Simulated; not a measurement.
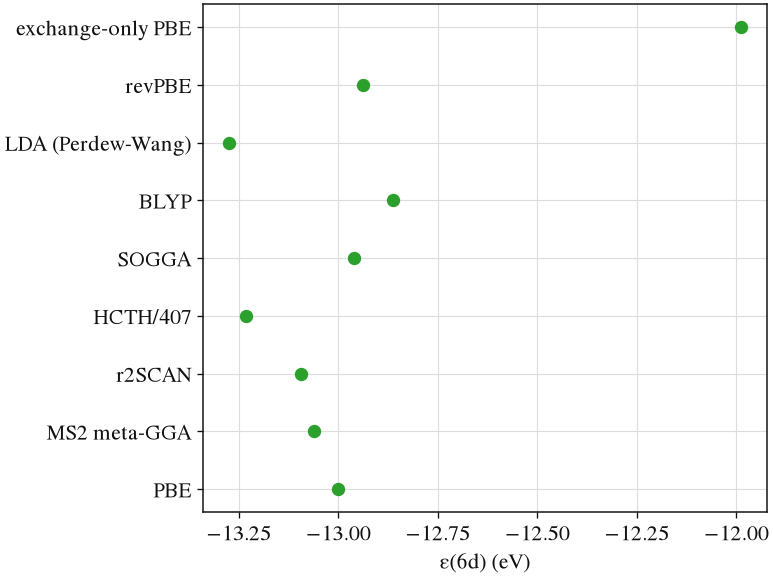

Bh⁺ (Z = 107, 106 electrons); electrons: [Rn] 5f14 6d4 7s2. All runs are scalar-relativistic and spherical, computed with the in-house radial solver. The plot shows the eigenvalue (eV) of the 6d orbital by 9 methods.

Rank the methods.

Answer. The deepest is LDA (Perdew-Wang) (−13.28) and the shallowest exchange-only PBE (−11.99), a spread of 1.29 eV. In order (eV): LDA (Perdew-Wang) (−13.28), HCTH/407 (−13.23), r2SCAN (−13.09), MS2 meta-GGA (−13.06), PBE (−13.00), SOGGA (−12.96), revPBE (−12.94), BLYP (−12.86), exchange-only PBE (−11.99).

Time and hardware: 9 timed runs behind this took 0.22 to 0.26 s of wall time each (median 0.25 s), on one thread of Arm Neoverse N1. The hosts were shared with other jobs, which can slow a run.
